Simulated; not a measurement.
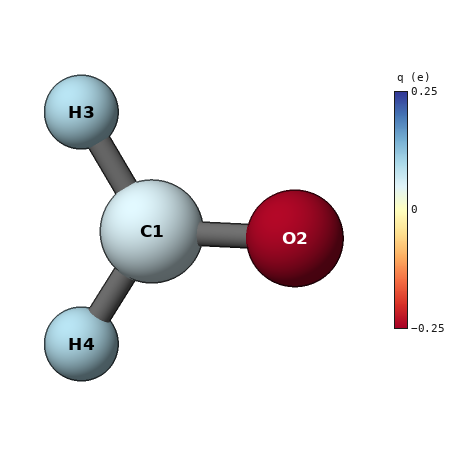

Atoms are coloured by their Mulliken charges. The geometry was computed by an optimisation with PBE0-D4/def2-TZVP. No frequency run is at hand to confirm it as a minimum. Properties computed with RKS PBE0-D4/def2-TZVP.

List the Mulliken charges.

| atom | value (e) |
| --- | --- |
| C1 | 0.06 |
| O2 | −0.24 |
| H3 | 0.09 |
| H4 | 0.09 |

Mulliken values depend strongly on the basis set and can even reverse the polarity of a bond.

Time and hardware: the PBE0-D4/def2-TZVP relaxation behind this (4 atoms in its input) needed 2.8 s (wall time) on 2 threads of Arm Neoverse V1. The host was shared, and the program was a development build.
